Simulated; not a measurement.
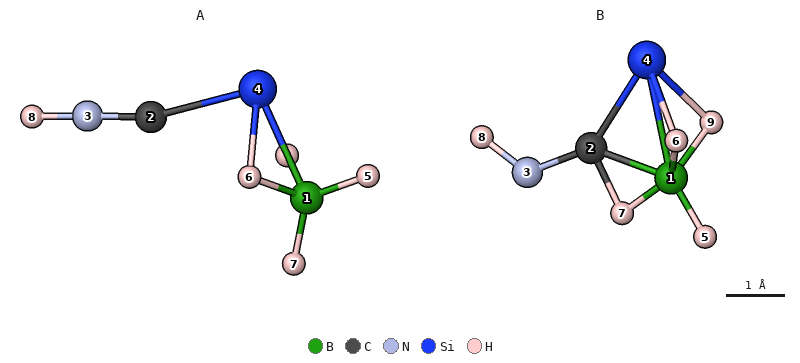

Two geometries of CH5BNSi (charge +1), drawn at one scale. One is the start of a relaxation, the other its converged end. The picture is a ball-and-stick view, seen at a tilt.

The calculation used RKS PBE-D4/def2-SVP. Settings: force threshold 0.03 eV/Å; at most 250 steps.

Which of the two is the end point?

Answer. Structure A is the relaxed one. The largest move after the best rigid fit is that of H5, 1.62 Å. By element the largest moves are H 1.62 Å, N 1.20 Å, C 0.90 Å, B 0.72 Å, Si 0.54 Å. Some distances before and after: C2–H7 1.257 → 3.581 Å, B1–C2 1.534 → 3.126 Å, C2–Si4 1.915 → 2.059 Å, C2–N3 1.274 → 1.166 Å. Bonds break: B1–C2 (1.53 → 3.13 Å), C2–H7 (1.26 → 3.58 Å). Among the angles between lasting bonds that change: Si4–B1–H5 160.5° → 93.6°, C2–N3–H8 122.5° → 178.6°, B1–Si4–C2 44.6° → 98.2°. After 20 accepted moves (21 points after the start) the energy has fallen by 199.2 kJ/mol. Largest force component: 4.5 eV/Å at the start, 0.023 eV/Å at the end. The line search rejected the trial step at point 20 of the run, counted from 0. The run took 29 s on 2 threads of Arm Neoverse V2 (shared host).
